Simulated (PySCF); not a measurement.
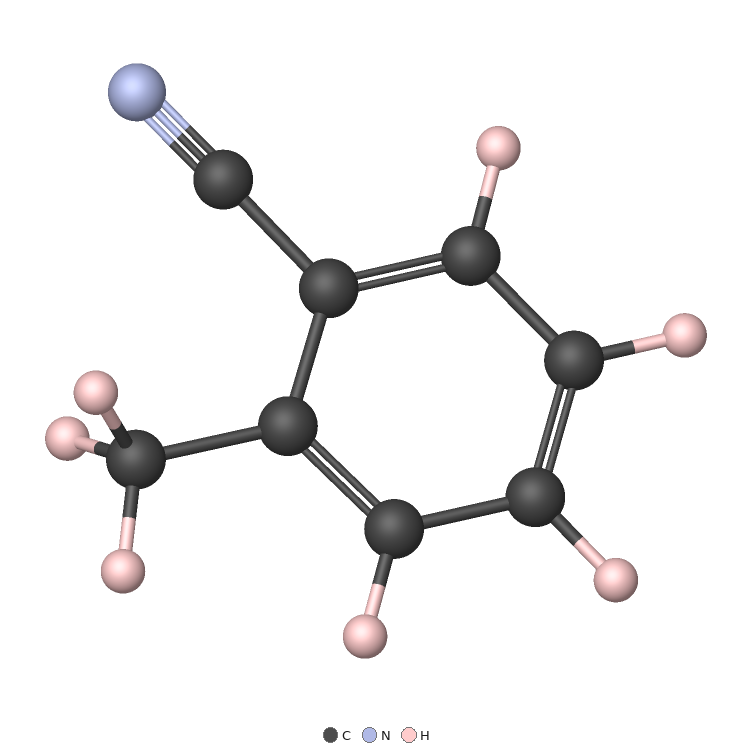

(Drawn from a calculation with PySCF.)

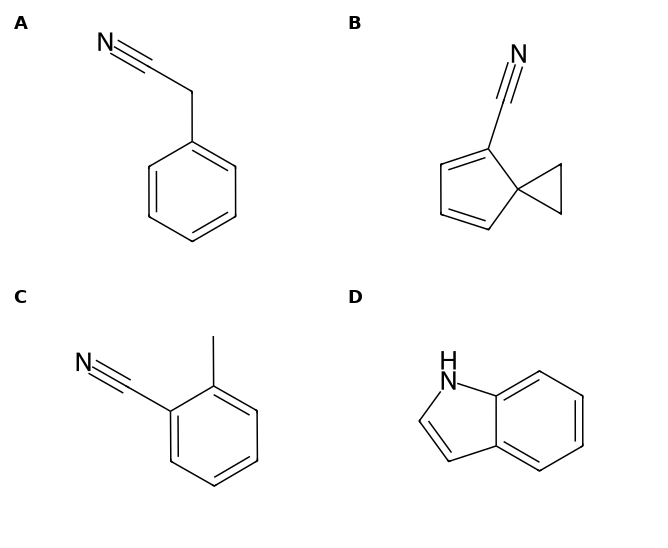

**Which structural formula matches the 3D model?**

C, `Cc1ccccc1C#N`.

Time and hardware: 4 timed runs behind this (inputs of 16 atoms) needed 55 s to 2.1 min of wall time each, on one thread (processor not recorded).
